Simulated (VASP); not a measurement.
# Fluorine on Ag(100): states site by site

One fluorine atom for every 4 surface atoms of Ag(100), relaxed over three sites of a slab four layers thick. Computed with PBE in VASP (a plane-wave cutoff of 440 eV and 4 × 4 × 1 k-points). The lines show the states on the fluorine atom, the grey areas the mean over the Ag atoms of the surface layer.

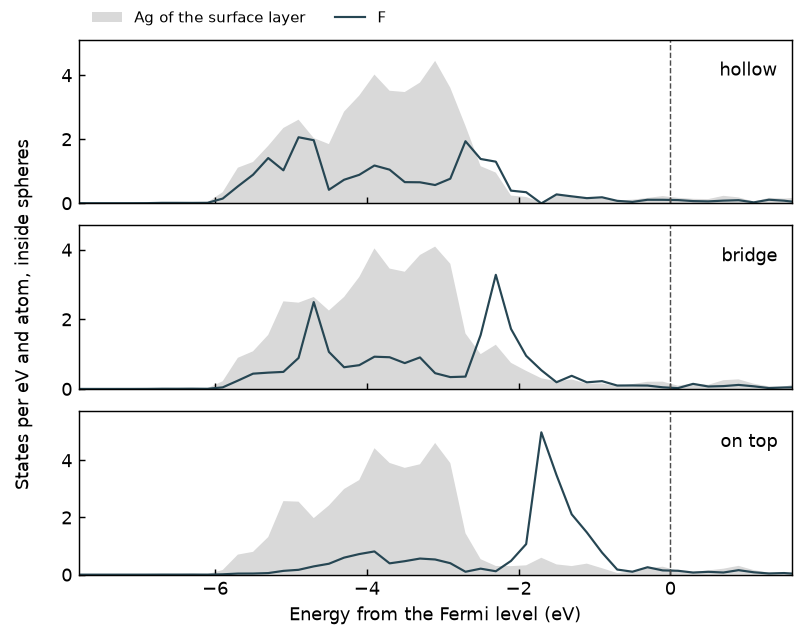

| site | energy above the lowest (eV) | shortest F–Ag distance (Å) | centre of the F states from −8 to 0 eV (eV) |
| --- | --- | --- | --- |
| hollow | 0.00 | 2.45 | −3.8 |
| bridge | 0.09 | 2.20 | −3.3 |
| on top | 0.64 | 2.05 | −2.1 |

Of these sites the hollow site has the lowest energy, 0.09 eV below the next, bridge. The centre of the fluorine states between −8 and 0 eV moves from −3.8 eV (hollow) to −2.1 eV (on top).

Run times and hardware (VASP, SCF, PBE, Ag16F, 17 atoms, k-mesh 4×4×1, cutoff 440 eV): 3 runs, 52 to 61 s each, on 4 MPI ranks of Intel Xeon 6975P-C (Granite Rapids), shared host.
